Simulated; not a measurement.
# Layer-resolved density of states of Si/Ni(111)

The density of states of Si/Ni(111), projected onto the atoms of each layer (PBE-D3(BJ), 7 × 7 k-points in the plane). Symbols along the top name the layers, the dashed line is the Fermi level. The brightest or darkest 1 % of values share one colour.

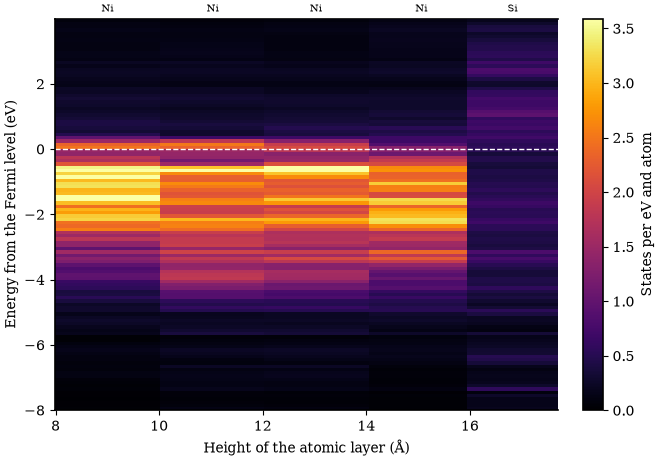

Within 1 eV of the Fermi level the Ni layer at 9.0 Å has the most states, 1.76 per eV and atom, and the Si layer at 16.8 Å the fewest, 0.52. There is one Si atom to 10.7 Å² of surface. Si sits on the upper face alone, in hcp hollows; whether it would rather sit elsewhere isn't told here. The lower face is bare.

Unless a measurement is named, the values are calculated.

Measured cost: 11 min on 8 threads of Intel Xeon Platinum 8259CL at 2.50GHz (Skylake/Cascade Lake), shared host (relaxation of atoms and DOS, PBE-D3(BJ), spin-polarised, SiNi8, 18 atoms, k-mesh 7×7×1, cutoff 420 eV).
